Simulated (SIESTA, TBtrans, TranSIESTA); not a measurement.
# Transport through Ge chain with one bond drawn out by 0.3 Å, first of a series, part 2 of 3

How does the conductance change along a series of junctions, the first being Ge chain with one bond drawn out by 0.3 Å? The current runs along the third cell vector; the first and last atoms are layers of the leads.

SIESTA 5.4.2, TranSIESTA 5.4.2 and TBtrans 5.4.2; PBE, numerical atomic orbitals (DZP), PseudoDojo norm-conserving files converted to PSML; Green functions with half-infinite leads (the session's first sound run).

So far. Step 2 (The electrode): SIESTA lists orbital radii in bohr. The longest on the lead's atoms, 7.00 bohr, is 3.70 Å, so two such orbitals overlap up to 7.40 Å; the nearest atoms of layers two apart are 11.75 Å apart. The projectors of the pseudopotentials let the Hamiltonian reach a little farther than the overlap. Step 3 (The junction at zero bias, case stretch 0.3 Å): The open region is not held to a fixed charge; it ends 0.0066 electron under neutrality, which is small.

## Step 4: Transmission at zero bias, case stretch 0.3 Å

This step: PBE, numerical atomic orbitals (DZP), PseudoDojo norm-conserving files converted to PSML; open system by non-equilibrium Green functions (TBtrans 5.4.2).

With the Hamiltonian fixed, the transmission follows on an energy grid along the real axis; no further self-consistency is needed.

TBT.fdf

```
TS.Voltage 0 eV
%block TBT.k
  1 0 0 0.0
  0 1 0 0.0
  0 0 1 0.0
%endblock TBT.k
%block TBT.Contour.line
  from -2.0125 eV to 2.0125 eV
  delta 0.025 eV
  method mid-rule
%endblock TBT.Contour.line
TBT.T.Bulk true
TBT.DOS.Gf true
TBT.T.Eig 3
TBT.Elecs.Eta 0.0001 eV
TBT.DOS.A true
TBT.Current.Orb true
%include DEV.fdf
```

Run with:

```sh
$ OMP_NUM_THREADS=1 mpirun -n 2 tbtrans TBT.fdf > s0.tbt0.out
```

Log:

```text
[set-up: chosen lines alone; mixer, timer, moment and ruler lines and repeats of a warning are left out throughout]
                           *  WELCOME TO TBtrans  *
reinit: Reading from file TBT.fdf
reinit: System Label: DEV
tbt: Number of transport k-points = 1
tbt: Electronic temperature (reference)             =  300.0000 K
tbt: No applied bias
tbt:           >> Electrodes <<
tbt: >> Left
tbt:   Chemical shift                               =    0.000000 eV
tbt:   Electronic temperature                       =  300.000000 K
tbt:   Electrode self-energy imaginary Eta          =  0.1000E-03 eV
tbt: >> Right
tbt:   Chemical shift                               =    0.000000 eV
tbt:   Electronic temperature                       =  300.000000 K
tbt:   Electrode self-energy imaginary Eta          =  0.1000E-03 eV
ts:              >> TBtrans contour <<
 Left principal cell is perfect!
 Right principal cell is perfect!
Region (4): [A]-device
  [ 5 -- 8 ]
  [ 1 -- 4 ]
  [ 5 -- 7 ]
  [ 9 -- 12 ]
  [ 6 -- 8 ]
Region (2): [TRI] device region
tbt: [memory] sum of electrode and sparse: 1.084 MB
tbt: Estimated file size of DEV.TBT.nc: 2.944 MB
[...]
Currents (ensure entire Fermi function window):
Left -> Right, V [V] / I [A]:  0.00000     V /  0.00000     A
Left -> Right, V [V] / P [W]:  0.00000     V /  0.00000     W
```

Wall time 4.4 s (2 MPI ranks of Arm Neoverse V1, shared host); peak memory 0.18 GiB.

This step gave:

| Property | Result |
| --- | --- |
| transmission at the Fermi level | 2.738 |
| open channels of the lead | 2.999 |
| conductance | 2.738 G₀ |
| thermopower | 0.03172 μV/K |

One spin. Table of transmission by energy, zero at the Fermi level:

```csv
energy (eV),transmission
-2.0000,0.913
-1.7500,0.918
-1.5000,0.922
-1.2500,0.925
-1.0000,1.86
-0.7500,2.49
-0.5000,2.68
-0.2500,2.73
-0.0500,2.74
0.0000,2.74
0.2500,2.73
0.5000,2.71
0.7500,2.69
1.0000,2.68
1.2500,2.67
1.5000,2.66
1.7500,2.66
2.0000,2.66
```

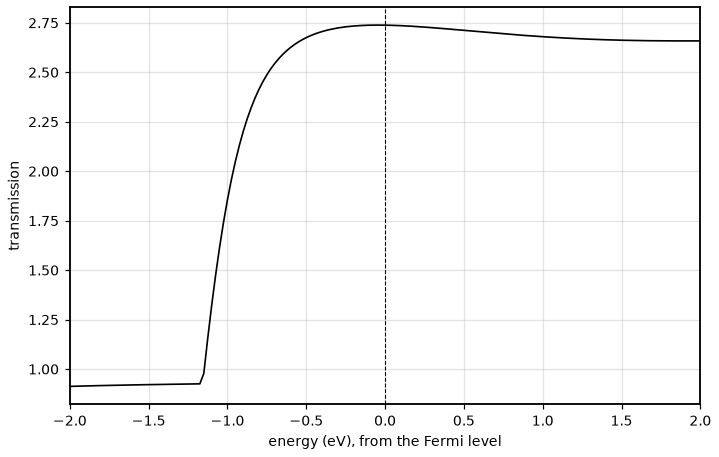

Transmission, plotted against energy.

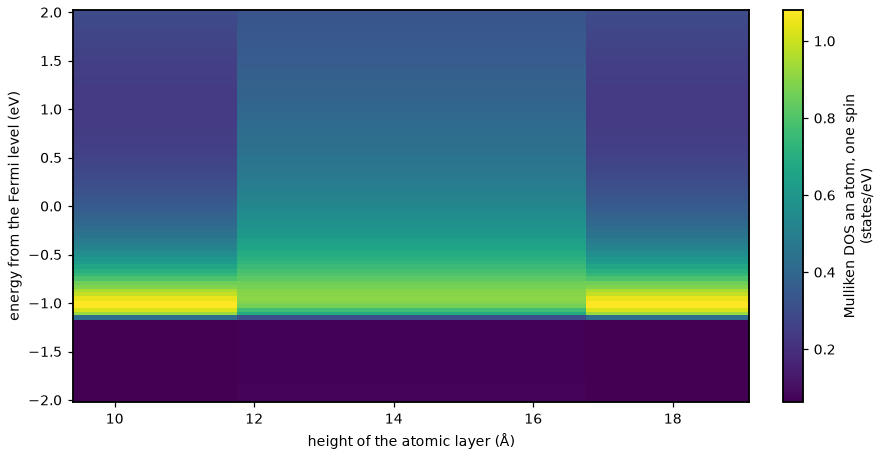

Mulliken DOS an atom, one spin over height of the atomic layer and energy from the Fermi level.

One spin. Open channels of the lead against energy, zero at the Fermi level:

```csv
energy (eV),open channels of the lead
-2.000,1.000
-1.800,1.000
-1.600,1.000
-1.400,1.000
-1.200,1.000
-1.000,3.00
-0.800,3.00
-0.600,3.00
-0.400,3.00
-0.200,3.00
0.000,3.00
0.200,3.00
0.400,3.00
0.600,3.00
0.800,3.00
1.000,3.00
1.200,3.00
1.400,3.00
1.600,3.00
1.800,3.00
2.000,3.00
```

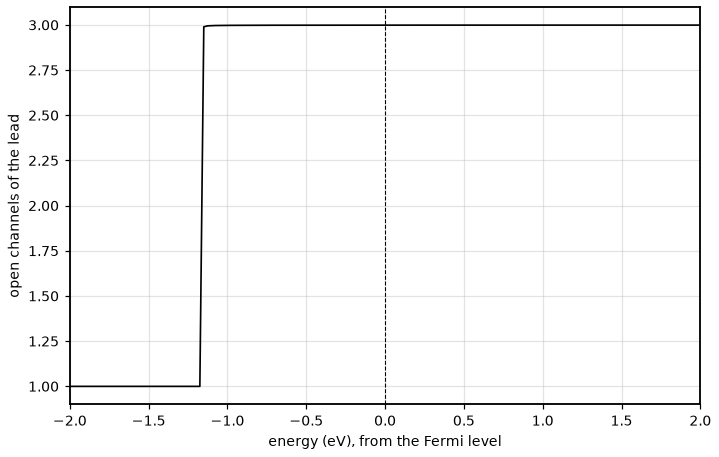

Open channels of the lead against energy.

One spin; device region. The density of states, device by energy, zero at the Fermi level; read off at these points:

```csv
energy (eV),"density of states, device (states/eV)"
-2.00,0.266
-1.75,0.263
-1.50,0.261
-1.25,0.260
-1.00,3.94
-0.75,3.24
-0.50,2.51
-0.25,2.06
0.00,1.77
0.25,1.57
0.50,1.43
0.75,1.33
1.00,1.27
1.25,1.24
1.50,1.22
1.75,1.23
2.00,1.25
```

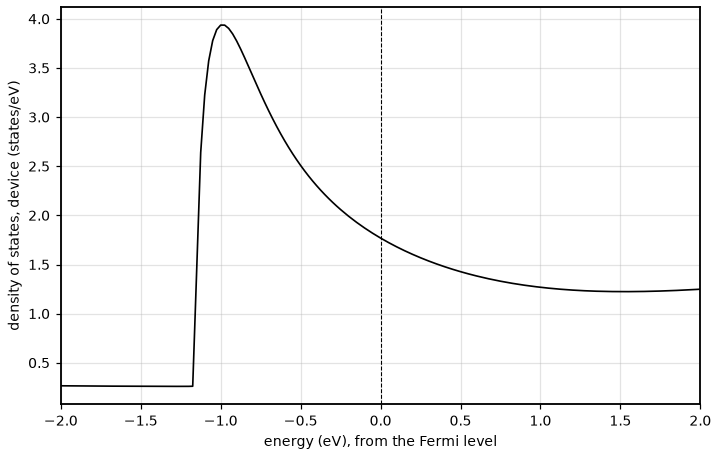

Density of states, device against energy.

Table of eigenchannel transmission by energy, zero at the Fermi level:

```csv
energy (eV),channel 1,channel 2,channel 3
-2.000,0.913,2.4e-11,2.4e-11
-1.500,0.922,1.8e-11,1.4e-11
-1.000,0.927,0.464,0.464
-0.500,0.932,0.872,0.872
0.000,0.935,0.902,0.902
0.500,0.938,0.887,0.887
1.000,0.939,0.870,0.870
1.500,0.941,0.861,0.861
2.000,0.941,0.859,0.859
```

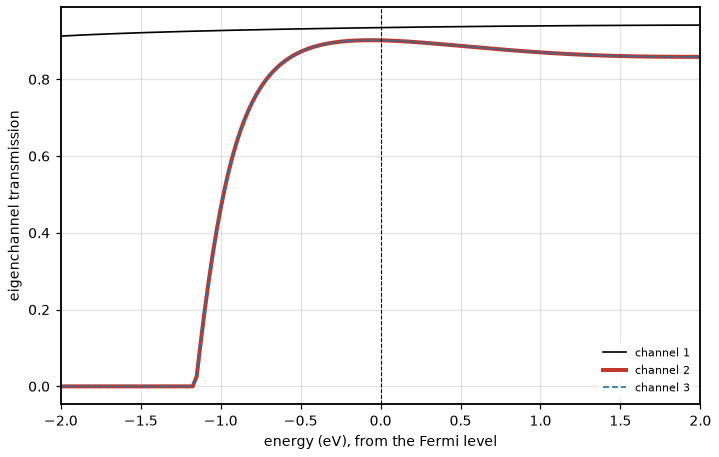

Eigenchannel transmission against energy.

The conductance is 2.74 G0. The largest eigenchannels at the Fermi level pass 0.93, 0.90 and 0.90. By hand: With G0 = 2e²/h = 77.48 µS, G = 2.74 × 77.48 µS = 212 µS, a resistance of 4.71 kΩ. The shot noise follows from the channels: F = ΣT(1 − T)/ΣT = 0.238 / 2.74 = 0.087.

## Step 5: Self-consistent junction, 0 V, case stretch 0.7 Å

This step: PBE, numerical atomic orbitals (DZP), PseudoDojo norm-conserving files converted to PSML; open system by non-equilibrium Green functions (TranSIESTA 5.4.2).

Changed here: stretch 0.7 Å.

DEV.fdf

```
SystemLabel DEV
NumberOfAtoms 12
NumberOfSpecies 1
%block ChemicalSpeciesLabel
  1 32 Ge
%endblock ChemicalSpeciesLabel
LatticeConstant 1.0 Ang
%block LatticeVectors
  9.000000 0.000000 0.000000
  0.000000 9.000000 0.000000
  0.000000 0.000000 28.900000
%endblock LatticeVectors
AtomicCoordinatesFormat Ang
%block AtomicCoordinatesAndAtomicSpecies
  4.500000 4.500000 1.175000 1
  4.500000 4.500000 3.525000 1
  4.500000 4.500000 5.875000 1
  4.500000 4.500000 8.225000 1
  4.500000 4.500000 10.575000 1
  4.500000 4.500000 12.925000 1
  4.500000 4.500000 15.975000 1
  4.500000 4.500000 18.325000 1
  4.500000 4.500000 20.675000 1
  4.500000 4.500000 23.025000 1
  4.500000 4.500000 25.375000 1
  4.500000 4.500000 27.725000 1
%endblock AtomicCoordinatesAndAtomicSpecies
XC.Functional GGA
XC.Authors PBE
PAO.BasisSize DZP
PAO.EnergyShift 0.01 Ry
PAO.SplitNorm 0.15
Mesh.Cutoff 250 Ry
ElectronicTemperature 300 K
Spin non-polarized
MaxSCFIterations 200
SCF.MustConverge true
SCF.DM.Tolerance 0.002
SCF.H.Tolerance 0.03 eV
TS.SCF.DM.Tolerance 0.0001
TS.SCF.H.Tolerance 2.205e-04 Ry
SCF.Mixer.Method Pulay
SCF.Mixer.Weight 0.1
SCF.Mixer.History 10
WriteMullikenPop 1
%block kgrid.MonkhorstPack
  1 0 0 0.0
  0 1 0 0.0
  0 0 6 0.0
%endblock kgrid.MonkhorstPack
%block TS.Elecs
  Left
  Right
%endblock TS.Elecs
%block TS.Elec.Left
  HS ELEC.TSHS
  DM-init bulk
  chemical-potential Left
  semi-inf-direction -A3
  electrode-position 1
  bulk true
  Eta 0.0001 eV
  Out-of-core true
  tbt.Out-of-core false
%endblock TS.Elec.Left
%block TS.Elec.Right
  HS ELEC.TSHS
  DM-init bulk
  chemical-potential Right
  semi-inf-direction +A3
  electrode-position end -1
  bulk true
  Eta 0.0001 eV
  Out-of-core true
  tbt.Out-of-core false
%endblock TS.Elec.Right
%block TS.ChemPots
  Left
  Right
%endblock TS.ChemPots
%block TS.ChemPot.Left
  mu V/2
  contour.eq
    begin
      C-Left
      T-Left
    end
%endblock TS.ChemPot.Left
%block TS.Contour.C-Left
  part circle
  from -50.0 eV + V/2 to -10 kT + V/2
  points 25
  method g-legendre
%endblock TS.Contour.C-Left
%block TS.Contour.T-Left
  part tail
  from prev to inf
  points 10
  method g-fermi
%endblock TS.Contour.T-Left
%block TS.ChemPot.Right
  mu -V/2
  contour.eq
    begin
      C-Right
      T-Right
    end
%endblock TS.ChemPot.Right
%block TS.Contour.C-Right
  part circle
  from -50.0 eV - V/2 to -10 kT - V/2
  points 25
  method g-legendre
%endblock TS.Contour.C-Right
%block TS.Contour.T-Right
  part tail
  from prev to inf
  points 10
  method g-fermi
%endblock TS.Contour.T-Right
TS.Elecs.Neglect.Principal true
TS.Contours.Eq.Pole 2.5 eV
%block TS.Contours.nEq
  neq
%endblock TS.Contours.nEq
%block TS.Contour.nEq.neq
  part line
  from -|V|/2 - 5 kT to |V|/2 + 5 kT
  delta 0.02 eV
  method mid-rule
%endblock TS.Contour.nEq.neq
SaveElectrostaticPotential true
DM.UseSaveDM true
SolutionMethod transiesta
TS.Voltage 0 eV
TS.SCF.dQ.Converge false
TS.Contours.nEq.Eta 0.005 eV
```

Run with:

```sh
$ OMP_NUM_THREADS=1 mpirun -n 2 siesta DEV.fdf > s1.scf0.out
```

Log:

```text
[...]
initatomlists: Number of atoms, orbitals, and projectors:     12   216   216
siesta: k-grid: Number of k-points = 4
ts: Voltage                                         =    0.0000 Volts
Attempting to read DM, EDM from TSDE file... Failed...
Attempting to read DM from file... Failed...
InitMesh: MESH = 90 x 90 x 288 = 2332800
[...]
iscf     Eharris(eV)        E_KS(eV)     FreeEng(eV)     dDmax    Ef(eV) dHmax(eV)
[...]
ts-scf:   11   -33476.143584   -33476.175109   -33476.175109  0.000383 -4.552668  0.016514
[...]
ts-q:    55.006    55.013     0.984    55.013     0.984 -0.121E-01
ts-scf:   14   -33476.197043   -33476.197612   -33476.197612  0.000014 -4.552668  0.000010
[...]
SCF Convergence by DM+H criterion
max |DM_out - DM_in|         :     0.0000144662
max |H_out - H_in|      (eV) :     0.0000101760
     Q(TS) - Q(dev)          :    -0.0120511220
SCF cycle converged after 14 iterations
Total charge                  [Q]  :    167.98795
Excess charge                [dQ]  : -1.20511E-02
siesta:         Total =  -29130.384309
siesta:         Fermi =      -4.552668
dhscf: Vacuum level (max, mean) =    0.016059   -0.025053 eV
Job completed
```

Run time: 38 s. Hardware: 2 MPI ranks; peak memory 0.68 GiB.

The open region is not held to a fixed charge; it ends 0.012 electron under neutrality, which is small.

## Step 6: Transmission at zero bias, case stretch 0.7 Å

This step: PBE, numerical atomic orbitals (DZP), PseudoDojo norm-conserving files converted to PSML; open system by non-equilibrium Green functions (TBtrans 5.4.2).

TBT.fdf is that of step 4.

Run with:

```sh
$ OMP_NUM_THREADS=1 mpirun -n 2 tbtrans TBT.fdf > s1.tbt0.out
```

Log:

```text
[set-up: chosen lines alone; mixer, timer, moment and ruler lines and repeats of a warning are left out throughout]
                           *  WELCOME TO TBtrans  *
reinit: Reading from file TBT.fdf
reinit: System Label: DEV
tbt: Number of transport k-points = 1
tbt: Electronic temperature (reference)             =  300.0000 K
tbt: No applied bias
tbt:           >> Electrodes <<
tbt: >> Left
tbt:   Chemical shift                               =    0.000000 eV
tbt:   Electronic temperature                       =  300.000000 K
[...]
tbt:   Chemical shift                               =    0.000000 eV
tbt:   Electronic temperature                       =  300.000000 K
tbt:   Electrode self-energy imaginary Eta          =  0.1000E-03 eV
ts:              >> TBtrans contour <<
 Left principal cell is perfect!
 Right principal cell is perfect!
Region (4): [A]-device
  [ 5 -- 8 ]
  [ 1 -- 4 ]
  [ 5 -- 7 ]
  [ 9 -- 12 ]
  [ 6 -- 8 ]
Region (3): [TRI] device region
tbt: [memory] sum of electrode and sparse: 1.064 MB
tbt: Estimated file size of DEV.TBT.nc: 2.710 MB
[...]
Currents (ensure entire Fermi function window):
Left -> Right, V [V] / I [A]:  0.00000     V /  0.00000     A
Left -> Right, V [V] / P [W]:  0.00000     V /  0.00000     W
```

Run time: 4.4 s. Hardware: 2 MPI ranks; peak memory 0.19 GiB.

One spin. Transmission against energy, zero at the Fermi level:

```csv
energy (eV),transmission
-2.0000,0.617
-1.7500,0.633
-1.5000,0.646
-1.2500,0.658
-1.0000,0.823
-0.7500,1.24
-0.5000,1.61
-0.2500,1.79
0.0000,1.83
0.2500,1.80
0.5000,1.76
0.7500,1.72
1.0000,1.69
1.2500,1.68
1.5000,1.67
1.7500,1.68
2.0000,1.69
```

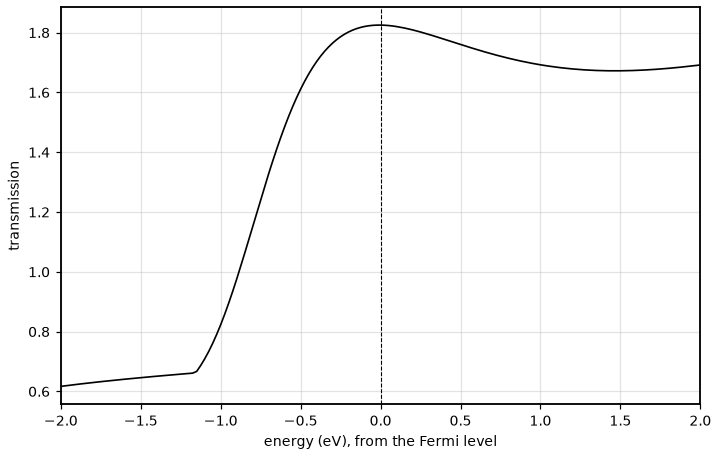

Transmission, plotted against energy.

The conductance is 1.82 G0, 0.67 times that of the case stretch 0.3 Å. The largest eigenchannels at the Fermi level pass 0.70, 0.56 and 0.56.

## Step 7: The junction at zero bias, case stretch 1.2 Å

This step: PBE, numerical atomic orbitals (DZP), PseudoDojo norm-conserving files converted to PSML; open system by non-equilibrium Green functions (TranSIESTA 5.4.2).

Changed here: stretch 1.2 Å.

DEV.fdf: that of step 5 with these lines changed.

```diff
@@ -10,3 +10,3 @@
   0.000000 9.000000 0.000000
-  0.000000 0.000000 28.900000
+  0.000000 0.000000 29.400000
 %endblock LatticeVectors
@@ -20,8 +20,8 @@
   4.500000 4.500000 12.925000 1
-  4.500000 4.500000 15.975000 1
-  4.500000 4.500000 18.325000 1
-  4.500000 4.500000 20.675000 1
-  4.500000 4.500000 23.025000 1
-  4.500000 4.500000 25.375000 1
-  4.500000 4.500000 27.725000 1
+  4.500000 4.500000 16.475000 1
+  4.500000 4.500000 18.825000 1
+  4.500000 4.500000 21.175000 1
+  4.500000 4.500000 23.525000 1
+  4.500000 4.500000 25.875000 1
+  4.500000 4.500000 28.225000 1
 %endblock AtomicCoordinatesAndAtomicSpecies
```

Run with:

```sh
$ OMP_NUM_THREADS=1 mpirun -n 2 siesta DEV.fdf > s2.scf0.out
```

Log:

```text
[...]
initatomlists: Number of atoms, orbitals, and projectors:     12   216   216
siesta: k-grid: Number of k-points = 4
ts: Voltage                                         =    0.0000 Volts
Attempting to read DM, EDM from TSDE file... Failed...
Attempting to read DM from file... Failed...
InitMesh: MESH = 90 x 90 x 288 = 2332800
[...]
iscf     Eharris(eV)        E_KS(eV)     FreeEng(eV)     dDmax    Ef(eV) dHmax(eV)
[...]
ts-scf:   10   -33476.082392   -33476.022774   -33476.022774  0.001101 -4.563924  0.031718
[...]
ts-q:    54.991    55.013     0.989    55.013     0.989 -0.180E-01
ts-scf:   13   -33475.980048   -33475.979290   -33475.979290  0.000031 -4.563924  0.000029
[...]
SCF Convergence by DM+H criterion
max |DM_out - DM_in|         :     0.0000313542
max |H_out - H_in|      (eV) :     0.0000293395
     Q(TS) - Q(dev)          :    -0.0180128940
SCF cycle converged after 13 iterations
Total charge                  [Q]  :    167.98199
Excess charge                [dQ]  : -1.80129E-02
siesta:         Total =  -29130.165987
siesta:         Fermi =      -4.563924
dhscf: Vacuum level (max, mean) =    0.016059   -0.050268 eV
Job completed
```

It took 38 s on 2 MPI ranks; peak memory 0.71 GiB.

The open region is not held to a fixed charge; it ends 0.018 electron under neutrality, which is small.

## Step 8: T(E) at 0 V, case stretch 1.2 Å

This step: PBE, numerical atomic orbitals (DZP), PseudoDojo norm-conserving files converted to PSML; open system by non-equilibrium Green functions (TBtrans 5.4.2).

TBT.fdf is that of step 6.

Run with:

```sh
$ OMP_NUM_THREADS=1 mpirun -n 2 tbtrans TBT.fdf > s2.tbt0.out
```

Log:

```text
[set-up: chosen lines alone; mixer, timer, moment and ruler lines and repeats of a warning are left out throughout]
                           *  WELCOME TO TBtrans  *
reinit: Reading from file TBT.fdf
reinit: System Label: DEV
tbt: Number of transport k-points = 1
tbt: Electronic temperature (reference)             =  300.0000 K
tbt: No applied bias
tbt:           >> Electrodes <<
tbt: >> Left
tbt:   Chemical shift                               =    0.000000 eV
tbt:   Electronic temperature                       =  300.000000 K
[...]
tbt:   Chemical shift                               =    0.000000 eV
tbt:   Electronic temperature                       =  300.000000 K
tbt:   Electrode self-energy imaginary Eta          =  0.1000E-03 eV
ts:              >> TBtrans contour <<
 Left principal cell is perfect!
 Right principal cell is perfect!
Region (4): [A]-device
  [ 5 -- 8 ]
  [ 1 -- 4 ]
  [ 5 -- 7 ]
  [ 9 -- 12 ]
  [ 6 -- 8 ]
Region (3): [TRI] device region
tbt: [memory] sum of electrode and sparse: 1.062 MB
tbt: Estimated file size of DEV.TBT.nc: 2.678 MB
[...]
Currents (ensure entire Fermi function window):
Left -> Right, V [V] / I [A]:  0.00000     V /  0.00000     A
Left -> Right, V [V] / P [W]:  0.00000     V /  0.00000     W
```

Run time: 4.4 s. Hardware: 2 MPI ranks; peak memory 0.19 GiB.

One spin. Table of transmission by energy, zero at the Fermi level:

```csv
energy (eV),transmission
-2.0000,0.261
-1.7500,0.277
-1.5000,0.292
-1.2500,0.306
-1.0000,0.345
-0.7500,0.450
-0.5000,0.602
-0.2500,0.714
0.0000,0.755
0.2500,0.754
0.5000,0.742
0.7500,0.733
1.0000,0.731
1.2500,0.736
1.5000,0.748
1.7500,0.766
2.0000,0.788
```

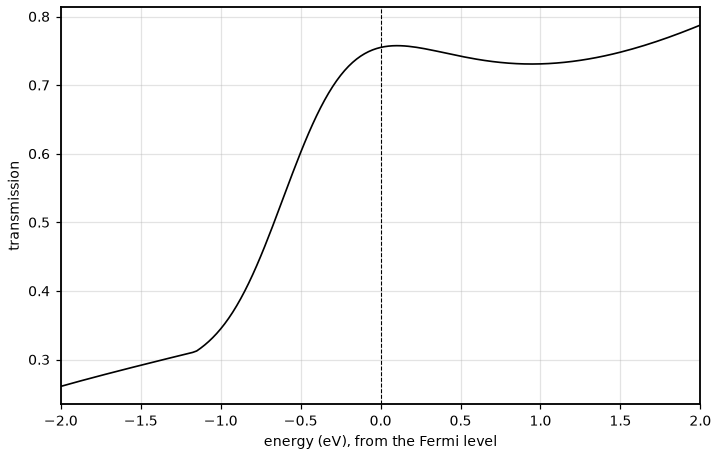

Transmission against energy.

The conductance is 0.754 G0, 0.28 times that of the case stretch 0.3 Å. The largest eigenchannels at the Fermi level pass 0.37, 0.19 and 0.19.

## Step 9: The junction at zero bias, case stretch 1.8 Å

This step: PBE, numerical atomic orbitals (DZP), PseudoDojo norm-conserving files converted to PSML; open system by non-equilibrium Green functions (TranSIESTA 5.4.2).

Changed here: stretch 1.8 Å.

DEV.fdf: that of step 7 with these lines changed.

```diff
@@ -10,3 +10,3 @@
   0.000000 9.000000 0.000000
-  0.000000 0.000000 29.400000
+  0.000000 0.000000 30.000000
 %endblock LatticeVectors
@@ -20,8 +20,8 @@
   4.500000 4.500000 12.925000 1
-  4.500000 4.500000 16.475000 1
-  4.500000 4.500000 18.825000 1
-  4.500000 4.500000 21.175000 1
-  4.500000 4.500000 23.525000 1
-  4.500000 4.500000 25.875000 1
-  4.500000 4.500000 28.225000 1
+  4.500000 4.500000 17.075000 1
+  4.500000 4.500000 19.425000 1
+  4.500000 4.500000 21.775000 1
+  4.500000 4.500000 24.125000 1
+  4.500000 4.500000 26.475000 1
+  4.500000 4.500000 28.825000 1
 %endblock AtomicCoordinatesAndAtomicSpecies
@@ -48,3 +48,3 @@
   0 1 0 0.0
-  0 0 6 0.0
+  0 0 5 0.0
 %endblock kgrid.MonkhorstPack
```

Run with:

```sh
$ OMP_NUM_THREADS=1 mpirun -n 2 siesta DEV.fdf > s3.scf0.out
```

Log:

```text
[...]
initatomlists: Number of atoms, orbitals, and projectors:     12   216   216
siesta: k-grid: Number of k-points = 3
ts: Voltage                                         =    0.0000 Volts
Attempting to read DM, EDM from TSDE file... Failed...
Attempting to read DM from file... Failed...
InitMesh: MESH = 90 x 90 x 288 = 2332800
[...]
iscf     Eharris(eV)        E_KS(eV)     FreeEng(eV)     dDmax    Ef(eV) dHmax(eV)
[...]
ts-scf:   11   -33475.926277   -33475.893248   -33475.893248  0.000844 -4.560604  0.016308
[...]
ts-q:    54.962    55.013     1.002    55.013     1.002 -0.213E-01
ts-scf:   14   -33475.878179   -33475.878061   -33475.878061  0.000002 -4.560604  0.000110
[...]
SCF Convergence by DM+H criterion
max |DM_out - DM_in|         :     0.0000016242
max |H_out - H_in|      (eV) :     0.0001103573
     Q(TS) - Q(dev)          :    -0.0213461876
SCF cycle converged after 14 iterations
Total charge                  [Q]  :    167.97865
Excess charge                [dQ]  : -2.13462E-02
siesta:         Total =  -29130.064758
siesta:         Fermi =      -4.560604
dhscf: Vacuum level (max, mean) =    0.016059   -0.071577 eV
Job completed
```

Run time: 37 s. Hardware: 2 MPI ranks; peak memory 0.69 GiB.

The open region is not held to a fixed charge; it ends 0.021 electron under neutrality, which is small.

(Part 2 of 3 ends here.)

[Logs are printed without paths, hosts, clocks, repeated set-up lines and the standing remarks that a program may print on its own settings, such as how far it seeks lower states.]

[Hosts, paths, dates, database ids (printed as entryN), source tags and the programs' standing remarks are cut or masked in the printed files.]

[The hand estimate by Mott's formula is printed only where it lies within 25 % of the full integral.]
